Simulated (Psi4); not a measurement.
MgH₂S, SMILES [MgH][SH], singlet, geometry in Å:

```xyz
4

Mg    -0.0433    -0.7725     0.2239
S     -0.5700     1.0361    -1.1091
H      0.3462    -2.1102     1.2098
H      0.2653     1.8816    -0.4734
```

Unscaled harmonic wavenumbers and double-harmonic intensities, ωB97X-D/6-31G(d) (dispersion in the functional's name) in Psi4 1.11, at a geometry relaxed at this level, isolated molecule.

**Which lines are the most intense, and is the structure a minimum?**

The most intense lines lie at 294.5 cm⁻¹ (273.3 km/mol), 320.3 cm⁻¹ (261.0 km/mol) and 1631.2 cm⁻¹ (211.7 km/mol). It has no imaginary mode, so it is a minimum.

```csv
cm⁻¹,km/mol
294.5,273.3
320.3,261.0
432.6,36.0
537.5,18.4
1631.2,211.7
2715.2,14.6
```

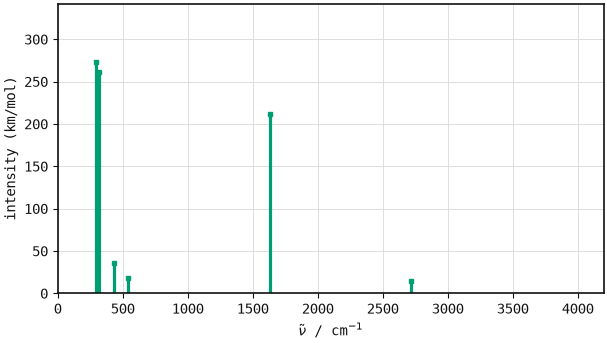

Caveats: double-zeta basis.

The Psi4 run behind this (4 atoms in its input) needed 33 s of wall time on one thread of Intel Xeon 6975P-C (Granite Rapids). The host was shared with other jobs, which can slow a run.
